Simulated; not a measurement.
# ClFH2MgO: two geometries relaxed, part 2 of 2

Are the two ends of the reaction (exchange4) separate minima, and which lies lower? Each is relaxed from a guess. Meant to form: Mg1–F5, H4–O2; to break: Mg1–O2, H4–F5. The start is a guess near the saddle point, from which both ends are pulled out.

UHF/def2-SVP. The steps go on from the part before.

### Step 4. More of the same log: end point A relaxed

Output, continued, shortened:

```text
relax step  28: F+E_penalty+E_count = -22705.46967888 eV  Δ(F+E_penalty+E_count) = -8.045e-3 eV  max|allowed force component| = 2.668e-1 eV/Å  Δτ_max = 0.0967 Å  (38 SCF iters, accepted)
[...]
relax step  30: F+E_penalty+E_count = -22705.46935507 eV  Δ(F+E_penalty+E_count) = +6.442e-4 eV  max|allowed force component| = 5.296e-1 eV/Å  Δτ_max = 0.0978 Å  (39 SCF iters, rejected (line search))
[...]
relax step  32: F+E_penalty+E_count = -22705.47269814 eV  Δ(F+E_penalty+E_count) = +9.841e-4 eV  max|allowed force component| = 1.360e-1 eV/Å  Δτ_max = 0.0444 Å  (39 SCF iters, rejected (line search))
[...]
relax step  34: F+E_penalty+E_count = -22705.47583526 eV  Δ(F+E_penalty+E_count) = -1.002e-3 eV  max|allowed force component| = 2.916e-2 eV/Å  Δτ_max = 0.0488 Å  (39 SCF iters, accepted)
[...]
702 factors; integrals over basis functions are off by at most 1.1e-3 eV
[...]
mean field -22705.47611318 eV, -834.4108568347 hartree, gradient 9.2e-6 eV, S^2 0.000000; 1 other end points of the search recorded, 0 dependent functions left out
[...]
reference -22705.47611318 eV, -834.4108568347 hartree; 24, 24 occupied and 50, 50 virtual orbitals, 702 factors
Total energy: -22705.47611318 eV, -834.4108568347 hartree
Atom 0 at    -0.537620    -0.195356    -0.879634 Å, force    -0.004141     0.002154    -0.007848 eV/Å
Atom 1 at     0.493423     0.288833     0.812602 Å, force     0.002071     0.001372     0.003352 eV/Å
Atom 2 at    -0.562139    -2.423418    -1.000292 Å, force     0.000017     0.004593     0.000746 eV/Å
Atom 3 at     0.631853     1.192709     1.068241 Å, force     0.000389    -0.003267     0.000884 eV/Å
Atom 4 at    -0.922346     1.426617    -1.447698 Å, force     0.001834    -0.007679     0.003166 eV/Å
Atom 5 at     0.896729    -0.289485     1.446782 Å, force    -0.000170     0.002827    -0.000299 eV/Å
Dipole moment:     0.647360     0.361029     1.065290 e Å
```

Wall time 28 s (2 threads of Arm Neoverse V2, shared host); peak memory 0.15 GiB.

Step by step, one in 2:

| step | energy from step 1 (eV) | largest force component (eV/Å) |
| --- | --- | --- |
| 1 | 0.0000 | 1.8494 |
| 3 | -0.5719 | 0.4604 |
| 5 | -0.8299 | 0.4490 |
| 7 | -0.8604 | 0.3307 |
| 9 | -0.8823 | 0.2097 |
| 11 | -0.8862 | 0.0538 |
| 13 | -0.8883 | 0.0436 |
| 15 | -0.8895 | 0.1373 |
| 17 | -1.1578 | 1.2297 |
| 19 | -1.6336 | 0.8371 |
| 21 | -1.7503 | 0.4987 |
| 23 | -1.7839 | 0.2295 |
| 25 | -1.8125 | 0.1560 |
| 27 | -1.8193 | 0.0685 |
| 29 | -1.8277 | 0.2894 |
| 31 | -1.8314 | 0.0991 |
| 33 | -1.8325 | 0.0185 |
| 35 | -1.8338 | 0.0425 |
| 36 | -1.8338 | 0.0078 |

Step 1 is the start. 5 steps were tried and not accepted (marked x).

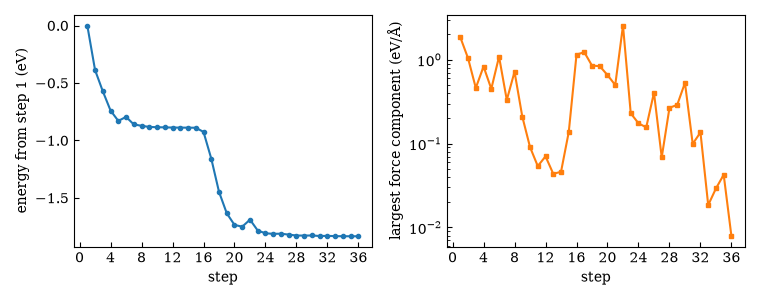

How energy and force went from step to step.

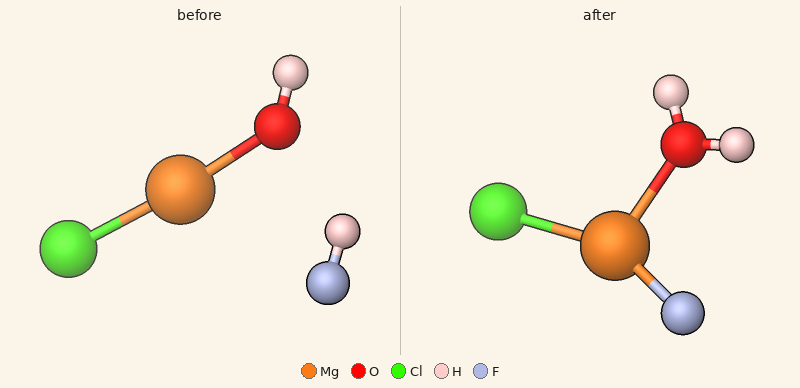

The structure before (left) and after (right), drawn at the same scale.

After: Bond lengths: Mg1–O2 2.040 Å, Mg1–Cl3 2.231 Å, O2–H4 0.949 Å, Mg1–F5 1.761 Å, O2–H6 0.948 Å. Angles: Mg1–O2–H4 121.5°, Mg1–O2–H6 128.7°, H4–O2–H6 109.8°, O2–Mg1–Cl3 106.7°, O2–Mg1–F5 99.2°, Cl3–Mg1–F5 154.1°.

Pairs that crossed the distance rule for bonds on the way: came closer Mg1–F5, O2–H4; moved apart H4–F5.

### Step 5. Pulling towards end B

Springs on the bonds that form and break draw the guess towards this end; the thresholds are loose.

Input file input.yaml:

```yaml
crystal:
  periodic: [false, false, false]
  atoms:
    - { symbol: Mg, position_ang: [-0.8759, -0.9285, -0.1651] }
    - { symbol: O, position_ang: [1.0283, 0.224, 0.7756] }
    - { symbol: Cl, position_ang: [-0.8161, -2.2812, -1.7976] }
    - { symbol: H, position_ang: [0.297, 1.0014, 0.0844] }
    - { symbol: F, position_ang: [-0.657, 1.3764, -0.5502] }
    - { symbol: H, position_ang: [1.0236, 0.6078, 1.6529] }
magnetization:
  spin_polarized: true
basis:
  gaussian: { orbitals: def2-SVP }
hamiltonian:
  xc: hf
relax:
  f_tol: 0.15
  max_steps: 25
  restrain:
    - { distance: [0, 4], at: 1.98, k: 30.0 }
    - { distance: [3, 1], at: 0.97, k: 30.0 }
    - { distance: [0, 1], at: 3.37, k: 30.0 }
    - { distance: [3, 4], at: 2.18, k: 30.0 }
```

Started as:

```console
dft run input.yaml --threads 2 --pin off --max-ram 3072MiB --backend cpu --events-out ev --progress --plain --runs-dir out
```

Standard output:

```text
Warning: RAYON_NUM_THREADS=2 ignored (pool sized by the plan → 2); use --threads N
The last accepted step is kept in <dir> (removed where the run ends without a failure and the disk answers)
Engine: dft, aarch64-unknown-linux-gnu
Functional definition: HF
  exchange = exact_x
  correlation = 0
712 factors; integrals over basis functions are off by at most 2.4e-4 eV
mean field evaluation 1: about -22699.5203 eV, gradient 2.8e1 eV
mean field evaluation 2: about -22699.5308 eV, gradient 2.8e1 eV
mean field evaluation 4: about -22702.7108 eV, gradient 1.4e0 eV
mean field evaluation 8: about -22702.7309 eV, gradient 8.7e-4 eV
mean field -22702.73094184 eV, -834.3099736489 hartree, gradient 1.5e-5 eV, S^2 0.000000; 0 other end points of the search recorded, 0 dependent functions left out
the calculation of the forces begins
reference -22702.73094184 eV, -834.3099736489 hartree; 24, 24 occupied and 50, 50 virtual orbitals, 712 factors
relax step   1: F+E_penalty+E_count = -22702.73094184 eV  Δ(F+E_penalty+E_count) = +0.000e0 eV  max|allowed force component| = 3.459e0 eV/Å  E_restraint = 31.26677185 eV  max|allowed force component, restraints' pulls added| = 2.892e1 eV/Å  Δτ_max = 0.0000 Å  (31 SCF iters, accepted)
  distance Mg 0 - F 4 = 2.3471 Å
  distance H 3 - O 1 = 1.2716 Å
  distance Mg 0 - O 1 = 2.4164 Å
  distance H 3 - F 4 = 1.2056 Å
these checks for a lower state are left out or cut short: starts, cluster_reference, orbital_swaps, neighbouring_geometries, increment
712 factors; integrals over basis functions are off by at most 3.4e-4 eV
mean field evaluation 16: about -22702.6969 eV, gradient 5.3e-5 eV
mean field -22702.69694250 eV, -834.3087241961 hartree, gradient 1.3e-5 eV, S^2 0.000000; 0 other end points of the search recorded, 0 dependent functions left out
the calculation of the forces begins
reference -22702.69694250 eV, -834.3087241961 hartree; 24, 24 occupied and 50, 50 virtual orbitals, 712 factors
relax step   2: F+E_penalty+E_count = -22702.69694250 eV  Δ(F+E_penalty+E_count) = +3.400e-2 eV  max|allowed force component| = 4.283e0 eV/Å  E_restraint = 13.63721236 eV  max|allowed force component, restraints' pulls added| = 2.229e1 eV/Å  Δτ_max = 0.1979 Å  (33 SCF iters, accepted)
  distance Mg 0 - F 4 = 2.2262 Å
  distance H 3 - O 1 = 1.1279 Å
  distance Mg 0 - O 1 = 2.7610 Å
  distance H 3 - F 4 = 1.5071 Å
these checks for a lower state are left out or cut short: starts, cluster_reference, orbital_swaps, neighbouring_geometries, increment
712 factors; integrals over basis functions are off by at most 4.8e-4 eV
mean field -22703.28005992 eV, -834.3301533661 hartree, gradient 1.4e-5 eV, S^2 0.000000; 0 other end points of the search recorded, 0 dependent functions left out
the calculation of the forces begins
reference -22703.28005992 eV, -834.3301533661 hartree; 24, 24 occupied and 50, 50 virtual orbitals, 712 factors
relax step   3: F+E_penalty+E_count = -22703.28005992 eV  Δ(F+E_penalty+E_count) = -5.831e-1 eV  max|allowed force component| = 4.430e0 eV/Å  E_restraint = 4.54833521 eV  max|allowed force component, restraints' pulls added| = 9.989e0 eV/Å  Δτ_max = 0.1946 Å  (32 SCF iters, accepted)
  distance Mg 0 - F 4 = 2.1123 Å
  distance H 3 - O 1 = 0.9799 Å
  distance Mg 0 - O 1 = 2.9675 Å
  distance H 3 - F 4 = 1.8284 Å
these checks for a lower state are left out or cut short: starts, cluster_reference, orbital_swaps, neighbouring_geometries, increment
712 factors; integrals over basis functions are off by at most 5.2e-4 eV
mean field evaluation 32: about -22703.7235 eV, gradient 6.6e-5 eV
mean field -22703.72354509 eV, -834.3464511455 hartree, gradient 1.3e-5 eV, S^2 0.000000; 0 other end points of the search recorded, 0 dependent functions left out
the calculation of the forces begins
reference -22703.72354509 eV, -834.3464511455 hartree; 24, 24 occupied and 50, 50 virtual orbitals, 712 factors
relax step   4: F+E_penalty+E_count = -22703.72354509 eV  Δ(F+E_penalty+E_count) = -4.435e-1 eV  max|allowed force component| = 3.393e0 eV/Å  E_restraint = 0.33200870 eV  max|allowed force component, restraints' pulls added| = 4.170e0 eV/Å  Δτ_max = 0.1970 Å  (34 SCF iters, accepted)
  distance Mg 0 - F 4 = 1.9454 Å
  distance H 3 - O 1 = 0.9276 Å
  distance Mg 0 - O 1 = 3.2375 Å
  distance H 3 - F 4 = 2.1403 Å
these checks for a lower state are left out or cut short: starts, cluster_reference, orbital_swaps, neighbouring_geometries, increment
712 factors; integrals over basis functions are off by at most 5.0e-4 eV
mean field -22704.00006979 eV, -834.3566132409 hartree, gradient 1.2e-5 eV, S^2 0.000000; 0 other end points of the search recorded, 0 dependent functions left out
the calculation of the forces begins
reference -22704.00006979 eV, -834.3566132409 hartree; 24, 24 occupied and 50, 50 virtual orbitals, 712 factors
relax step   5: F+E_penalty+E_count = -22704.00006979 eV  Δ(F+E_penalty+E_count) = -2.765e-1 eV  max|allowed force component| = 2.870e0 eV/Å  E_restraint = 0.05738896 eV  max|allowed force component, restraints' pulls added| = 1.559e0 eV/Å  Δτ_max = 0.1945 Å  (33 SCF iters, accepted)
  distance Mg 0 - F 4 = 1.9296 Å
  distance H 3 - O 1 = 0.9827 Å
  distance Mg 0 - O 1 = 3.3606 Å
  distance H 3 - F 4 = 2.2121 Å
these checks for a lower state are left out or cut short: starts, cluster_reference, orbital_swaps, neighbouring_geometries, increment
712 factors; integrals over basis functions are off by at most 4.5e-4 eV
mean field -22704.21272289 eV, -834.3644280979 hartree, gradient 1.2e-5 eV, S^2 0.000000; 0 other end points of the search recorded, 0 dependent functions left out
the calculation of the forces begins
reference -22704.21272289 eV, -834.3644280979 hartree; 24, 24 occupied and 50, 50 virtual orbitals, 712 factors
relax step   6: F+E_penalty+E_count = -22704.21272289 eV  Δ(F+E_penalty+E_count) = -2.127e-1 eV  max|allowed force component| = 2.514e0 eV/Å  E_restraint = 0.05379607 eV  max|allowed force component, restraints' pulls added| = 9.097e-1 eV/Å  Δτ_max = 0.1948 Å  (34 SCF iters, accepted)
  distance Mg 0 - F 4 = 1.9253 Å
  distance H 3 - O 1 = 0.9538 Å
  distance Mg 0 - O 1 = 3.3525 Å
  distance H 3 - F 4 = 2.1855 Å
these checks for a lower state are left out or cut short: starts, cluster_reference, orbital_swaps, neighbouring_geometries, increment
712 factors; integrals over basis functions are off by at most 5.4e-4 eV
mean field -22704.34139688 eV, -834.3691567800 hartree, gradient 1.1e-5 eV, S^2 0.000000; 0 other end points of the search recorded, 0 dependent functions left out
the calculation of the forces begins
reference -22704.34139688 eV, -834.3691567800 hartree; 24, 24 occupied and 50, 50 virtual orbitals, 712 factors
relax step   7: F+E_penalty+E_count = -22704.34139688 eV  Δ(F+E_penalty+E_count) = -1.287e-1 eV  max|allowed force component| = 2.573e0 eV/Å  E_restraint = 0.07726372 eV  max|allowed force component, restraints' pulls added| = 3.919e-1 eV/Å  Δτ_max = 0.2000 Å  (32 SCF iters, accepted)
  distance Mg 0 - F 4 = 1.9108 Å
  distance H 3 - O 1 = 0.9567 Å
  distance Mg 0 - O 1 = 3.3566 Å
  distance H 3 - F 4 = 2.1807 Å
these checks for a lower state are left out or cut short: starts, cluster_reference, orbital_swaps, neighbouring_geometries, increment
712 factors; integrals over basis functions are off by at most 4.9e-4 eV
mean field evaluation 64: about -22704.3838 eV, gradient 5.3e-5 eV
mean field -22704.38383158 eV, -834.3707162263 hartree, gradient 1.1e-5 eV, S^2 0.000000; 0 other end points of the search recorded, 0 dependent functions left out
the calculation of the forces begins
reference -22704.38383158 eV, -834.3707162263 hartree; 24, 24 occupied and 50, 50 virtual orbitals, 712 factors
relax step   8: F+E_penalty+E_count = -22704.38383158 eV  Δ(F+E_penalty+E_count) = -4.243e-2 eV  max|allowed force component| = 2.236e0 eV/Å  E_restraint = 0.09653039 eV  max|allowed force component, restraints' pulls added| = 1.303e-1 eV/Å  Δτ_max = 0.1655 Å  (34 SCF iters, accepted)
  distance Mg 0 - F 4 = 1.9018 Å
  distance H 3 - O 1 = 0.9569 Å
  distance Mg 0 - O 1 = 3.3580 Å
  distance H 3 - F 4 = 2.1787 Å
these checks for a lower state are left out or cut short: starts, cluster_reference, orbital_swaps, neighbouring_geometries, increment
712 factors; integrals over basis functions are off by at most 5.3e-4 eV
mean field -22704.32370311 eV, -834.3685065459 hartree, gradient 1.1e-5 eV, S^2 0.000000; 0 other end points of the search recorded, 0 dependent functions left out
the calculation of the forces begins
reference -22704.32370311 eV, -834.3685065459 hartree; 24, 24 occupied and 50, 50 virtual orbitals, 712 factors
relax step   9: F+E_penalty+E_count = -22704.32370311 eV  Δ(F+E_penalty+E_count) = +6.013e-2 eV  max|allowed force component| = 2.294e0 eV/Å  E_restraint = 0.10364199 eV  max|allowed force component, restraints' pulls added| = 1.888e0 eV/Å  Δτ_max = 0.1960 Å  (33 SCF iters, rejected (line search))
  distance Mg 0 - F 4 = 1.9027 Å
  distance H 3 - O 1 = 0.9856 Å
  distance Mg 0 - O 1 = 3.3718 Å
  distance H 3 - F 4 = 2.2061 Å
these checks for a lower state are left out or cut short: starts, cluster_reference, orbital_swaps, neighbouring_geometries, increment
712 factors; integrals over basis functions are off by at most 5.2e-4 eV
mean field -22704.38928173 eV, -834.3709165157 hartree, gradient 1.5e-5 eV, S^2 0.000000; 0 other end points of the search recorded, 0 dependent functions left out
the calculation of the forces begins
reference -22704.38928173 eV, -834.3709165157 hartree; 24, 24 occupied and 50, 50 virtual orbitals, 712 factors
relax step  10: F+E_penalty+E_count = -22704.38928173 eV  Δ(F+E_penalty+E_count) = -5.450e-3 eV  max|allowed force component| = 2.329e0 eV/Å  E_restraint = 0.09487794 eV  max|allowed force component, restraints' pulls added| = 3.815e-1 eV/Å  Δτ_max = 0.0850 Å  (27 SCF iters, accepted)
  distance Mg 0 - F 4 = 1.9016 Å
  distance H 3 - O 1 = 0.9625 Å
  distance Mg 0 - O 1 = 3.3593 Å
  distance H 3 - F 4 = 2.1782 Å
these checks for a lower state are left out or cut short: starts, cluster_reference, orbital_swaps, neighbouring_geometries, increment
712 factors; integrals over basis functions are off by at most 4.7e-4 eV
mean field -22704.39451676 eV, -834.3711088997 hartree, gradient 1.2e-5 eV, S^2 0.000000; 0 other end points of the search recorded, 0 dependent functions left out
the calculation of the forces begins
reference -22704.39451676 eV, -834.3711088997 hartree; 24, 24 occupied and 50, 50 virtual orbitals, 712 factors
relax step  11: F+E_penalty+E_count = -22704.39451676 eV  Δ(F+E_penalty+E_count) = -5.235e-3 eV  max|allowed force component| = 2.375e0 eV/Å  E_restraint = 0.09539080 eV  max|allowed force component, restraints' pulls added| = 3.501e-2 eV/Å  Δτ_max = 0.0560 Å  (28 SCF iters, accepted)
  distance Mg 0 - F 4 = 1.9022 Å
  distance H 3 - O 1 = 0.9579 Å
  distance Mg 0 - O 1 = 3.3576 Å
  distance H 3 - F 4 = 2.1777 Å
712 factors; integrals over basis functions are off by at most 4.7e-4 eV
mean field evaluation 96: about -22704.3924 eV, gradient 6.5e-1 eV
mean field -22704.39451676 eV, -834.3711088997 hartree, gradient 1.2e-5 eV, S^2 0.000000; 1 other end points of the search recorded, 0 dependent functions left out
the calculation of the forces begins
reference -22704.39451676 eV, -834.3711088997 hartree; 24, 24 occupied and 50, 50 virtual orbitals, 712 factors
Total energy: -22704.39451676 eV, -834.3711088997 hartree
Atom 0 at    -1.020841    -0.733768    -1.065848 Å, force     0.094128     2.374824     0.862171 eV/Å
Atom 1 at     1.344772     0.593813     0.912801 Å, force    -0.519724     0.102648    -0.330235 eV/Å
Atom 2 at    -1.194281    -2.794632    -1.800269 Å, force    -0.000895    -0.002226    -0.000229 eV/Å
Atom 3 at     0.684424     1.227220     0.629297 Å, force     0.210963    -0.262343     0.105013 eV/Å
Atom 4 at    -1.151331     1.087836    -0.533838 Å, force     0.220170    -2.227258    -0.617625 eV/Å
Atom 5 at     1.337157     0.619431     1.857857 Å, force    -0.004642     0.014355    -0.019095 eV/Å
Dipole moment:    -0.041764     0.131930     0.301531 e Å
```

Run time: 8.6 s. Hardware: 2 threads of Arm Neoverse V2, shared host; peak memory 0.15 GiB.

The steps of the relaxation:

| step | energy from step 1 (eV) | largest force component (eV/Å) |
| --- | --- | --- |
| 1 | 0.0000 | 3.4594 |
| 2 | 0.0340 | 4.2826 |
| 3 | -0.5491 | 4.4304 |
| 4 | -0.9926 | 3.3934 |
| 5 | -1.2691 | 2.8696 |
| 6 | -1.4818 | 2.5139 |
| 7 | -1.6105 | 2.5732 |
| 8 | -1.6529 | 2.2363 |
| 9x | -1.5928 | 2.2944 |
| 10 | -1.6583 | 2.3290 |
| 11 | -1.6636 | 2.3748 |

Step 1 is the start. 1 step was tried and not accepted (marked x). Energies and forces in the table leave out the springs, which the log lists apart; the run stops on the force with the springs' pull added.

After: Bond lengths: Mg1–Cl3 2.195 Å, O2–H4 0.958 Å, Mg1–F5 1.902 Å, O2–H6 0.945 Å. Angles: Cl3–Mg1–F5 170.9°, H4–O2–H6 105.8°.

Pairs that crossed the distance rule for bonds on the way: came closer O2–H4; moved apart Mg1–O2.

### Step 6. End point B

It starts where the restrained run ended.

Input file input.yaml:

```yaml
crystal:
  periodic: [false, false, false]
  atoms:
    - { symbol: Mg, position_ang: [-1.020841, -0.733768, -1.065848] }
    - { symbol: O, position_ang: [1.344772, 0.593813, 0.912801] }
    - { symbol: Cl, position_ang: [-1.194281, -2.794632, -1.800269] }
    - { symbol: H, position_ang: [0.684424, 1.22722, 0.629297] }
    - { symbol: F, position_ang: [-1.151331, 1.087836, -0.533838] }
    - { symbol: H, position_ang: [1.337157, 0.619431, 1.857857] }
magnetization:
  spin_polarized: true
basis:
  gaussian: { orbitals: def2-SVP }
hamiltonian:
  xc: hf
relax:
  f_tol: 0.03
  max_steps: 50
```

Started as:

```console
dft run input.yaml --threads 2 --pin off --max-ram 3072MiB --backend cpu --events-out ev --progress --plain --runs-dir out
```

Standard output, shortened:

```text
Warning: RAYON_NUM_THREADS=2 ignored (pool sized by the plan → 2); use --threads N
[...]
Functional definition: HF
[...]
707 factors; integrals over basis functions are off by at most 4.9e-4 eV
[...]
mean field -22704.39458803 eV, -834.3711115187 hartree, gradient 2.4e-5 eV, S^2 0.000000; 0 other end points of the search recorded, 0 dependent functions left out
[...]
reference -22704.39458803 eV, -834.3711115187 hartree; 24, 24 occupied and 50, 50 virtual orbitals, 707 factors
relax step   1: F+E_penalty+E_count = -22704.39458803 eV  Δ(F+E_penalty+E_count) = +0.000e0 eV  max|allowed force component| = 2.375e0 eV/Å  Δτ_max = 0.0000 Å  (31 SCF iters, accepted)
[...]
relax step   4: F+E_penalty+E_count = -22705.12859166 eV  Δ(F+E_penalty+E_count) = -2.672e-1 eV  max|allowed force component| = 1.036e0 eV/Å  Δτ_max = 0.1960 Å  (34 SCF iters, accepted)
[...]
707 factors; integrals over basis functions are off by at most 4.0e-4 eV
[...]
mean field -22705.47625551 eV, -834.4108620654 hartree, gradient 1.3e-5 eV, S^2 0.000000; 1 other end points of the search recorded, 0 dependent functions left out
[...]
reference -22705.47625551 eV, -834.4108620654 hartree; 24, 24 occupied and 50, 50 virtual orbitals, 707 factors
Total energy: -22705.47625551 eV, -834.4108620654 hartree
Atom 0 at    -0.735844    -0.220125    -0.716262 Å, force     0.004162     0.009145    -0.004846 eV/Å
Atom 1 at     0.660690     0.309394     0.674425 Å, force     0.000971     0.000898     0.005008 eV/Å
Atom 2 at    -0.516440    -2.416619    -1.038810 Å, force    -0.001795    -0.002988     0.001245 eV/Å
Atom 3 at     0.753895     1.207341     0.968677 Å, force     0.000040    -0.005336    -0.002626 eV/Å
Atom 4 at    -1.455627     1.360627    -1.005873 Å, force    -0.001366    -0.004812     0.002593 eV/Å
Atom 5 at     1.293227    -0.240718     1.117844 Å, force    -0.002012     0.003093    -0.001374 eV/Å
Dipole moment:     0.865170     0.386586     0.884022 e Å
```

Run time: 12 s. Hardware: 2 threads of Arm Neoverse V2, shared host; peak memory 0.15 GiB.

The steps of the relaxation:

| step | energy from step 1 (eV) | largest force component (eV/Å) |
| --- | --- | --- |
| 1 | 0.0000 | 2.3751 |
| 2 | -0.2405 | 1.3858 |
| 3 | -0.4668 | 1.1579 |
| 4 | -0.7340 | 1.0363 |
| 5 | -0.8974 | 1.1714 |
| 6 | -0.9668 | 0.6808 |
| 7 | -1.0144 | 0.9940 |
| 8 | -1.0409 | 0.4247 |
| 9 | -1.0591 | 0.3818 |
| 10 | -1.0689 | 0.6757 |
| 11 | -1.0753 | 0.3832 |
| 12 | -1.0798 | 0.0427 |
| 13 | -1.0812 | 0.0207 |
| 14 | -1.0816 | 0.0457 |
| 15 | -1.0817 | 0.0091 |

Step 1 is the start.

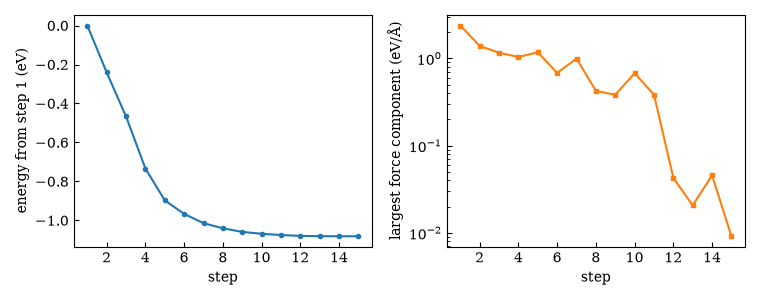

How energy and force went from step to step.

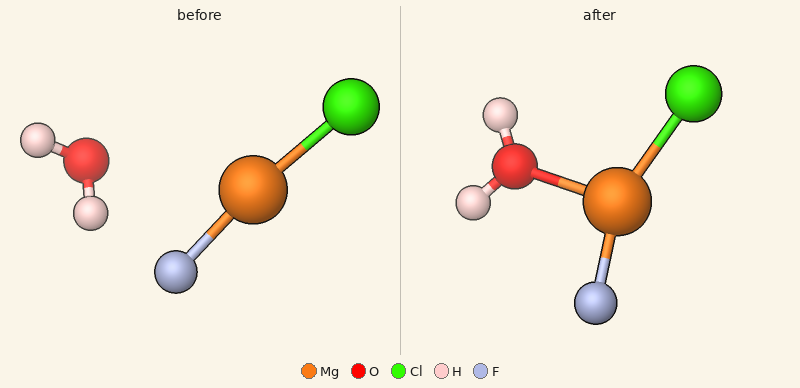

Before and after, at one scale.

After: Bond lengths: Mg1–O2 2.041 Å, Mg1–Cl3 2.231 Å, O2–H4 0.950 Å, Mg1–F5 1.761 Å, O2–H6 0.948 Å. Angles: Mg1–O2–H4 121.6°, Mg1–O2–H6 128.6°, H4–O2–H6 109.8°, O2–Mg1–Cl3 106.7°, O2–Mg1–F5 99.1°, Cl3–Mg1–F5 154.2°.

Pairs that crossed the distance rule for bonds on the way: came closer Mg1–O2.

### Step 7. Summary of results

The summary covers parts 1 to 2.

```
                           quantity                     value
                              end A  30 moves, 1.834 eV lower
                              end B  14 moves, 1.082 eV lower
largest difference between the ends                    0.00 Å
            end B relative to end A                 -0.000 eV
```

**Reading.** Both starts fell into the same minimum (no atom differs by more than 0.00 Å), so from this start no second minimum was found and no band was run; another arrangement could still be one.
